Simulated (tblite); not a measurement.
## Run report: C7H14GeO, geometry relaxation (part 2 of 2)

Continued. System: C7H14GeO. Method: GFN2-xTB geometry optimisation, gas phase (tblite 0.8.0). It belongs to a series of runs on one base structure; here: constitutional isomer.

Geometry of the input (Å):
```
C  -3.2183  -0.6566  -0.1016
C  -2.4070  0.6031  -0.1732
C  -1.0180  0.3215  0.4069
C  -0.1498  1.5131  0.3717
C  1.0894  1.4102  0.1197
C  1.6734  0.0881  -0.1892
O  2.1724  -0.4523  0.9773
C  3.5151  -0.8024  0.6892
Ge 0.0299  -0.8152  -0.7803
H  -4.2593  -0.3876  0.2678
H  -2.7505  -1.4348  0.5469
H  -3.3179  -1.1076  -1.1209
H  -2.2293  0.8592  -1.2330
H  -2.8932  1.4552  0.3161
H  -1.1217  -0.1202  1.4137
H  -0.6236  2.5179  0.6248
H  1.7724  2.3169  0.0965
H  2.4230  0.0958  -0.9945
H  4.0353  -1.2545  1.5350
H  3.4803  -1.4552  -0.2121
H  4.0306  0.1242  0.3532
H  -0.2451  -0.5069  -2.2535
H  0.0073  -2.2850  -0.3775
```

## Trajectory as extended XYZ, continued
```
23
Properties=species:S:1:pos:R:3:forces:R:3 step=81 energy=-763.69198
C    -3.2978   -0.6314   -0.1347   -0.0120  -0.0050   0.0080
C    -2.4598    0.6381   -0.0951   -0.0130  -0.0180  -0.0170
C    -1.0396    0.3350    0.3699   -0.0060  -0.0040  -0.0150
C    -0.1598    1.5494    0.4232    0.0040  -0.0110   0.0190
C     1.1170    1.4770    0.0750    0.0000  -0.0210   0.0020
C     1.6749    0.1543   -0.3687   -0.0030  -0.0190  -0.0120
O     2.2446   -0.5428    0.7498   -0.0130   0.0170   0.0270
C     3.6128   -0.8129    0.6437   -0.0070   0.0070   0.0090
Ge    0.0210   -0.8841   -0.8037    0.0030   0.0160  -0.0220
H    -4.3125   -0.4248   -0.4684    0.0140   0.0180   0.0130
H    -3.3422   -1.0888    0.8517   -0.0160   0.0060   0.0040
H    -2.8465   -1.3497   -0.8220   -0.0100   0.0120   0.0130
H    -2.4258    1.0771   -1.0950    0.0120   0.0250  -0.0150
H    -2.9219    1.3697    0.5747   -0.0050  -0.0190   0.0030
H    -1.0893   -0.0890    1.3796    0.0040  -0.0030  -0.0200
H    -0.6041    2.4742    0.7675    0.0160  -0.0020   0.0140
H     1.7845    2.3245    0.1448   -0.0120  -0.0090  -0.0160
H     2.4265    0.2834   -1.1504    0.0040   0.0060  -0.0120
H     3.9066   -1.2807    1.5822    0.0150  -0.0080   0.0110
H     3.8206   -1.5050   -0.1826    0.0190   0.0110  -0.0180
H     4.1977    0.1025    0.4972    0.0090   0.0170   0.0070
H    -0.4425   -0.8178   -2.2459    0.0070  -0.0040   0.0080
H     0.1306   -2.3310   -0.4099   -0.0080  -0.0140   0.0100
23
Properties=species:S:1:pos:R:3:forces:R:3 step=101 energy=-763.72351
C    -3.3973   -0.5335   -0.0641    0.0320   0.0730  -0.0300
C    -2.4452    0.6523   -0.1844   -0.0550   0.0240  -0.0350
C    -1.0594    0.2723    0.3271    0.0030   0.0060   0.0250
C    -0.1175    1.4269    0.4987    0.0300  -0.0040  -0.0140
C     1.1565    1.3289    0.1469    0.0100   0.0170  -0.0130
C     1.6680    0.0311   -0.4209   -0.0140   0.0570   0.0430
O     2.2929   -0.7619    0.5953    0.1130   0.0090  -0.1460
C     3.6926   -0.6563    0.6335   -0.0350  -0.0090  -0.0250
Ge   -0.0169   -0.9560   -0.8458    0.0640  -0.0900   0.0810
H    -4.3438   -0.3274   -0.5556   -0.0680   0.0690   0.0550
H    -3.5847   -0.7782    0.9800   -0.0030   0.0330  -0.0330
H    -2.9602   -1.4089   -0.5446    0.0740  -0.0180  -0.0160
H    -2.3749    0.9490   -1.2358    0.0090   0.0280   0.0550
H    -2.8317    1.5116    0.3771   -0.0100  -0.1170  -0.0220
H    -1.1808   -0.1874    1.3130   -0.0170  -0.0460   0.0540
H    -0.5000    2.3280    0.9603   -0.0550   0.0130  -0.0410
H     1.8460    2.1481    0.3100    0.0290  -0.0940  -0.0450
H     2.3718    0.2077   -1.2437   -0.0500  -0.0380   0.0410
H     4.0186   -1.2389    1.4947    0.0250   0.0350  -0.0060
H     4.1432   -1.0815   -0.2789   -0.0450   0.1050   0.1130
H     4.0244    0.3851    0.7456   -0.0350  -0.0990   0.0140
H    -0.4237   -0.8819   -2.2990   -0.0530  -0.0090  -0.0020
H     0.0171   -2.4022   -0.4263    0.0510   0.0560  -0.0530
23
Properties=species:S:1:pos:R:3:forces:R:3 step=121 energy=-763.78328
C    -3.4851   -0.4006   -0.0767    0.0300  -0.0280   0.0240
C    -2.3910    0.6538   -0.1680   -0.0130  -0.0270  -0.0190
C    -1.0473    0.1464    0.3569   -0.0100   0.0300   0.0070
C    -0.0734    1.2767    0.5145    0.0470   0.0110   0.0010
C     1.1856    1.1767    0.1173   -0.0090   0.0490  -0.0350
C     1.6763   -0.1031   -0.4957   -0.0540  -0.0330  -0.0430
O     2.3924   -0.9246    0.4228    0.0520   0.0260  -0.0250
C     3.7011   -0.4825    0.6831    0.0310   0.0020  -0.0380
Ge   -0.0212   -1.1014   -0.8324   -0.0170   0.0270   0.0570
H    -4.4071   -0.0362   -0.5264    0.0380  -0.0320   0.0000
H    -3.6895   -0.6603    0.9601    0.0200   0.0300   0.0180
H    -3.1734   -1.3096   -0.5919    0.0030   0.0250  -0.0560
H    -2.2741    0.9630   -1.2092    0.0160   0.0100  -0.0370
H    -2.6882    1.5393    0.4032   -0.0260  -0.0410   0.0090
H    -1.2148   -0.3014    1.3426    0.0290  -0.0250  -0.0160
H    -0.4457    2.1912    0.9577   -0.0040   0.0060   0.0450
H     1.8772    1.9982    0.2310    0.0590   0.0340   0.0170
H     2.3139    0.1067   -1.3654   -0.0050   0.0040  -0.0190
H     4.1383   -1.1799    1.3971   -0.0600   0.0140   0.0060
H     4.3096   -0.4863   -0.2333   -0.0670  -0.0010   0.0090
H     3.7197    0.5296    1.1037   -0.0370  -0.0510   0.0420
H    -0.5107   -1.0236   -2.2629    0.0170  -0.0210   0.0320
H     0.1024   -2.5451   -0.4450   -0.0410  -0.0070   0.0200
23
Properties=species:S:1:pos:R:3:forces:R:3 step=142 energy=-763.81330
C    -3.4011   -0.4298   -0.1323    0.0070   0.0100   0.0020
C    -2.3582    0.6778   -0.1256   -0.0080  -0.0030   0.0040
C    -1.0128    0.1815    0.4019    0.0010  -0.0170  -0.0170
C    -0.0214    1.3017    0.5198   -0.0040   0.0050  -0.0080
C     1.2060    1.1948    0.0341    0.0030  -0.0030   0.0030
C     1.6436   -0.1003   -0.5884    0.0220  -0.0020   0.0130
O     2.3440   -0.9446    0.3246    0.0080   0.0010  -0.0090
C     3.6099   -0.4741    0.7097   -0.0290   0.0190   0.0210
Ge   -0.0598   -1.1097   -0.7936   -0.0110  -0.0060  -0.0120
H    -4.3468   -0.0657   -0.5282    0.0080  -0.0100   0.0170
H    -3.5655   -0.8034    0.8763   -0.0160   0.0090  -0.0030
H    -3.0625   -1.2611   -0.7512    0.0180   0.0030  -0.0060
H    -2.2218    1.0592   -1.1409   -0.0130   0.0040  -0.0080
H    -2.7107    1.5067    0.4949   -0.0130   0.0060   0.0120
H    -1.1724   -0.2548    1.3938    0.0220   0.0090  -0.0010
H    -0.3573    2.2108    1.0026   -0.0080   0.0090  -0.0040
H     1.9185    2.0060    0.0992   -0.0010  -0.0030   0.0140
H     2.2684    0.0869   -1.4715    0.0080  -0.0190  -0.0080
H     4.0409   -1.2377    1.3564    0.0090  -0.0020  -0.0460
H     4.2536   -0.3232   -0.1671   -0.0010  -0.0060   0.0290
H     3.5419    0.4662    1.2679   -0.0020   0.0050  -0.0050
H    -0.6403   -1.1425   -2.1903    0.0150   0.0100   0.0070
H     0.0992   -2.5177   -0.3091   -0.0130  -0.0190   0.0060
23
Properties=species:S:1:pos:R:3:forces:R:3 step=162 energy=-763.81675
C    -3.3930   -0.4302   -0.1334    0.0030  -0.0020   0.0080
C    -2.3606    0.6864   -0.1076   -0.0030   0.0000  -0.0010
C    -1.0066    0.1876    0.3943   -0.0070   0.0000   0.0000
C    -0.0083    1.3032    0.4939   -0.0050   0.0020  -0.0050
C     1.2194    1.1766    0.0148    0.0040   0.0000  -0.0060
C     1.6448   -0.1284   -0.5953   -0.0030  -0.0160  -0.0040
O     2.3517   -0.9638    0.3186    0.0050  -0.0040  -0.0050
C     3.5950   -0.4553    0.7279   -0.0060   0.0050   0.0010
Ge   -0.0705   -1.1209   -0.7963    0.0050   0.0130  -0.0020
H    -4.3410   -0.0729   -0.5283   -0.0010   0.0070  -0.0050
H    -3.5618   -0.8181    0.8686    0.0050  -0.0040   0.0150
H    -3.0396   -1.2488   -0.7610   -0.0010  -0.0030  -0.0050
H    -2.2381    1.0942   -1.1147   -0.0060  -0.0010   0.0030
H    -2.7137    1.4959    0.5385   -0.0050   0.0000  -0.0070
H    -1.1469   -0.2420    1.3923    0.0030  -0.0050  -0.0020
H    -0.3370    2.2221    0.9627   -0.0060   0.0070   0.0020
H     1.9426    1.9780    0.0772   -0.0020   0.0150  -0.0040
H     2.2624    0.0458   -1.4874    0.0100  -0.0040   0.0120
H     4.0733   -1.2345    1.3192   -0.0050  -0.0100  -0.0050
H     4.2235   -0.2170   -0.1393    0.0120  -0.0020  -0.0040
H     3.4828    0.4447    1.3424    0.0020   0.0010   0.0130
H    -0.6319   -1.1440   -2.2003    0.0010   0.0010   0.0080
H     0.0488   -2.5315   -0.3038    0.0000   0.0000  -0.0050
23
Properties=species:S:1:pos:R:3:forces:R:3 step=182 energy=-763.81785
C    -3.3868   -0.4460   -0.1215   -0.0030   0.0010   0.0050
C    -2.3705    0.6854   -0.1049    0.0000  -0.0030   0.0010
C    -1.0059    0.2027    0.3823    0.0040  -0.0030   0.0000
C    -0.0128    1.3238    0.4695    0.0020   0.0020  -0.0030
C     1.2204    1.1903    0.0052    0.0040   0.0010   0.0020
C     1.6491   -0.1218   -0.5884    0.0040   0.0030  -0.0020
O     2.3394   -0.9595    0.3357    0.0040   0.0040   0.0010
C     3.5927   -0.4734    0.7416    0.0010   0.0020   0.0030
Ge   -0.0689   -1.1049   -0.8074   -0.0020  -0.0050  -0.0050
H    -4.3472   -0.0984   -0.4950   -0.0010   0.0020   0.0020
H    -3.5293   -0.8454    0.8804   -0.0020  -0.0010   0.0050
H    -3.0351   -1.2541   -0.7640    0.0030   0.0040   0.0030
H    -2.2651    1.0965   -1.1124   -0.0010  -0.0020  -0.0010
H    -2.7282    1.4888    0.5462   -0.0040  -0.0010  -0.0040
H    -1.1300   -0.2259    1.3829   -0.0020  -0.0040   0.0020
H    -0.3484    2.2494    0.9203    0.0040   0.0010   0.0010
H     1.9417    1.9940    0.0619    0.0030   0.0010  -0.0010
H     2.2809    0.0443   -1.4718    0.0050   0.0000  -0.0060
H     4.0651   -1.2704    1.3142   -0.0050   0.0010   0.0040
H     4.2184   -0.2305   -0.1270   -0.0050  -0.0010   0.0050
H     3.5002    0.4176    1.3730   -0.0090  -0.0030  -0.0040
H    -0.6222   -1.1155   -2.2143    0.0000   0.0000  -0.0020
H     0.0379   -2.5200   -0.3237    0.0010   0.0030  -0.0050
```

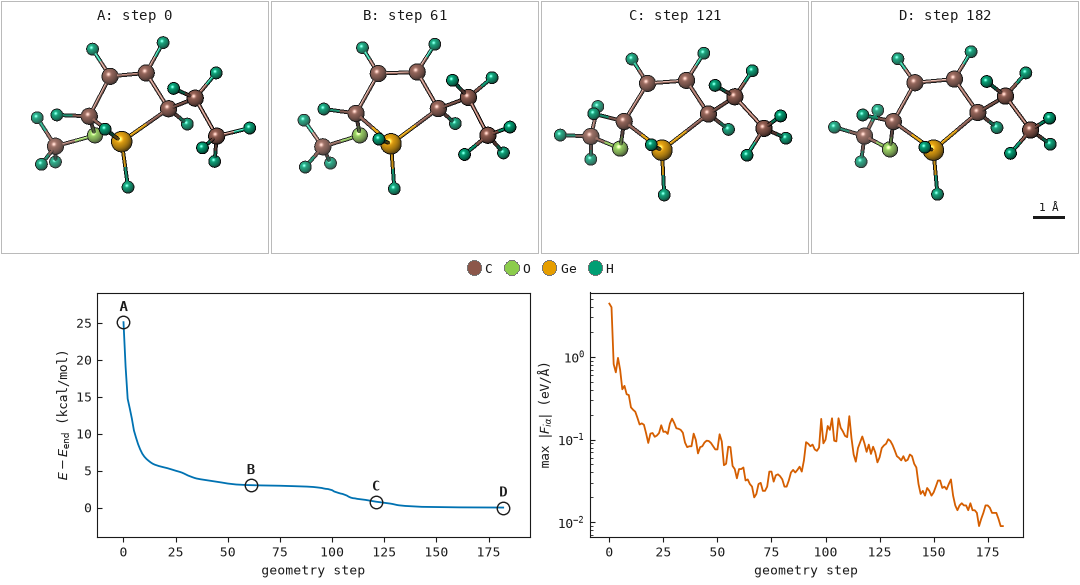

Fig. 1: Frames of the relaxation (ball-and-stick view, seen at a tilt) above the curves, on which the letters mark them (steps are counted from 0).

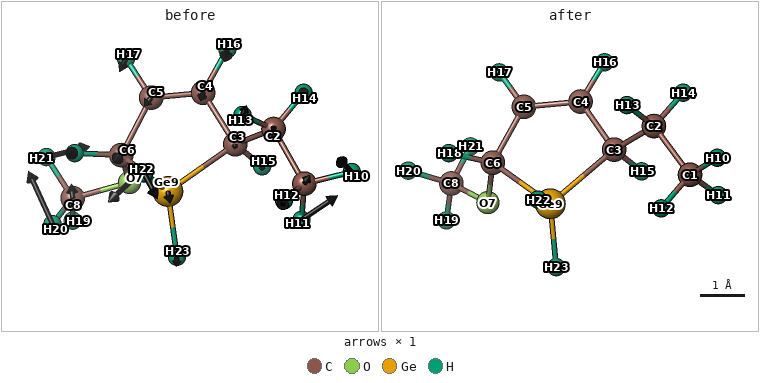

Fig. 2: Before (left) and after (right) the relaxation, at one scale (ball-and-stick view, seen at a tilt). The black arrows give the displacements, at true length. The largest move after the best rigid fit is that of H20, 1.45 Å. Largest moves by element: H 1.45 Å, O 0.83 Å, C 0.44 Å, Ge 0.30 Å. Among the contacts that change: C4–H16 1.139 → 1.083 Å, C4–C5 1.269 → 1.324 Å, C3–Ge9 1.949 → 2.001 Å, C1–H10 1.137 → 1.088 Å. Among the angles that change: O7–C6–Ge9 112.1° → 101.5°, C6–O7–C8 105.5° → 114.6°, Ge9–C6–H18 110.6° → 118.8°. Over 182 geometry steps the energy falls by 25.1 kcal/mol. Largest force component: 4.4 eV/Å at the start, 0.009 eV/Å at the end. (Atoms are counted from 1 in the order of the input.)

## Results in brief

```json
{"quantity": "outcome", "value": "converged"}
{"quantity": "total energy", "value": "−763.8179 eV"}
{"quantity": "wall time", "value": "3 s"}
{"quantity": "peak memory", "value": "0.18 GiB"}
```

Hardware used: one thread of Arm Neoverse N1. The host was shared with other jobs.
